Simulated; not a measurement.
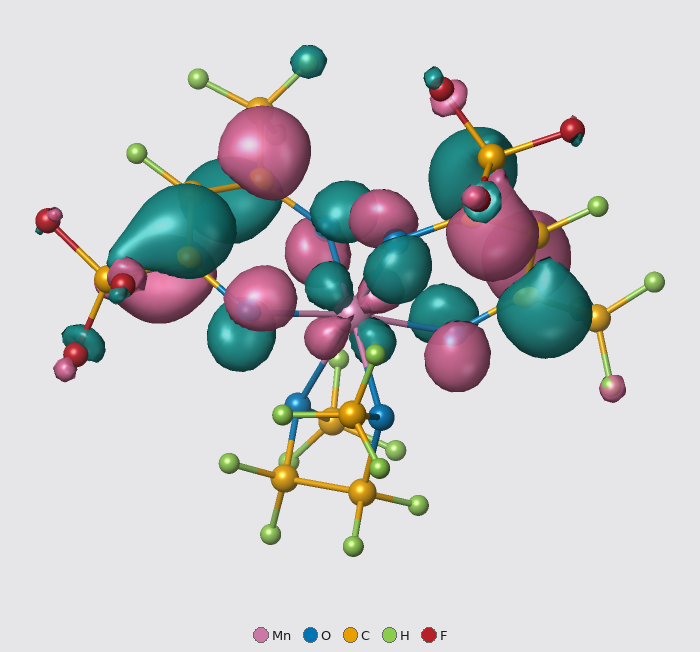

Figure. C14H18F6MnO6 (Mn(dme)(tfac)2) (doublet). One frontier orbital at ±0.1 Å⁻³ᐟ² (teal and pink are the two phases), seen across its widest extent.

Geometry: PBE-D4/def2-SVP; ⟨S²⟩ = 0.95, above the pure value of 0.75.

These are results of UKS PBE0-D4/def2-TZVP, not measurements.

```yaml
atoms:
  - { symbol: Mn, position_ang: [0.0691, -0.0356, 0.1195] }
  - { symbol: O, position_ang: [-0.0714, -0.0906, 2.1990] }
  - { symbol: C, position_ang: [-0.6638, -1.2294, 2.8308] }
  - { symbol: C, position_ang: [1.2138, 0.3200, 2.7004] }
  - { symbol: C, position_ang: [2.3100, -0.3641, 1.8928] }
  - { symbol: O, position_ang: [2.1263, -0.0886, 0.4955] }
  - { symbol: C, position_ang: [2.9224, 0.9724, -0.0593] }
  - { symbol: H, position_ang: [-0.8412, -1.0062, 3.9042] }
  - { symbol: H, position_ang: [-0.0361, -2.1372, 2.7170] }
  - { symbol: H, position_ang: [-1.6225, -1.3996, 2.3100] }
  - { symbol: H, position_ang: [1.2474, 1.4194, 2.5673] }
  - { symbol: H, position_ang: [1.2981, 0.0798, 3.7823] }
  - { symbol: H, position_ang: [3.3173, -0.0319, 2.2233] }
  - { symbol: H, position_ang: [2.2493, -1.4667, 2.0016] }
  - { symbol: H, position_ang: [3.9974, 0.7418, 0.0945] }
  - { symbol: H, position_ang: [2.6547, 1.9535, 0.3823] }
  - { symbol: H, position_ang: [2.6853, 0.9929, -1.1381] }
  - { symbol: O, position_ang: [-1.7916, -0.0757, -0.0797] }
  - { symbol: C, position_ang: [-2.5527, 0.9673, -0.2079] }
  - { symbol: C, position_ang: [-3.9985, 0.6607, -0.5055] }
  - { symbol: C, position_ang: [-2.1144, 2.3016, -0.0519] }
  - { symbol: C, position_ang: [-0.7886, 2.6436, 0.2491] }
  - { symbol: C, position_ang: [-0.4067, 4.0712, 0.6066] }
  - { symbol: F, position_ang: [-0.0389, 4.1471, 1.9193] }
  - { symbol: F, position_ang: [-1.4140, 4.9507, 0.4183] }
  - { symbol: F, position_ang: [0.6566, 4.4952, -0.1160] }
  - { symbol: O, position_ang: [0.2112, 1.8308, 0.3306] }
  - { symbol: H, position_ang: [-4.3779, -0.1076, 0.1991] }
  - { symbol: H, position_ang: [-4.0883, 0.2282, -1.5251] }
  - { symbol: H, position_ang: [-4.6392, 1.5599, -0.4468] }
  - { symbol: H, position_ang: [-2.8547, 3.1085, -0.1176] }
  - { symbol: O, position_ang: [0.0689, -1.9269, 0.1346] }
  - { symbol: C, position_ang: [0.1357, -2.6919, -0.9068] }
  - { symbol: C, position_ang: [0.0714, -4.1741, -0.6328] }
  - { symbol: C, position_ang: [0.2938, -2.2041, -2.2245] }
  - { symbol: C, position_ang: [0.4409, -0.8441, -2.5273] }
  - { symbol: C, position_ang: [0.7656, -0.3988, -3.9475] }
  - { symbol: F, position_ang: [-0.1660, 0.4574, -4.4238] }
  - { symbol: F, position_ang: [0.8480, -1.4361, -4.8129] }
  - { symbol: F, position_ang: [1.9590, 0.2527, -3.9788] }
  - { symbol: O, position_ang: [0.3990, 0.1535, -1.7034] }
  - { symbol: H, position_ang: [-0.8606, -4.4181, -0.0810] }
  - { symbol: H, position_ang: [0.9175, -4.4823, 0.0180] }
  - { symbol: H, position_ang: [0.1043, -4.7739, -1.5610] }
  - { symbol: H, position_ang: [0.3642, -2.9249, -3.0484] }
```

### Which orbital is it: HOMO (β) or LUMO (β)?

The LUMO (β), at −1.69 eV. By Hirshfeld shares it lies mainly on C22 (about 10 %), C36 (about 10 %), C19 (about 10 %), C33 (about 10 %), Mn1 (about 10 %) and O27 (about 5 %).

The PBE0-D4/def2-TZVP single point behind this (45 atoms in its input) took 22 s (wall time) on one NVIDIA H100 GPU, with 2 threads of AMD EPYC 7R13. Command: `dft run in.yaml --threads 2 --pin off --events-out ev --progress --plain --max-ram 31744MiB --backend cuda --devices 0, --max-vram 18GiB`. The host and GPU were shared with other jobs. The program was a development build.
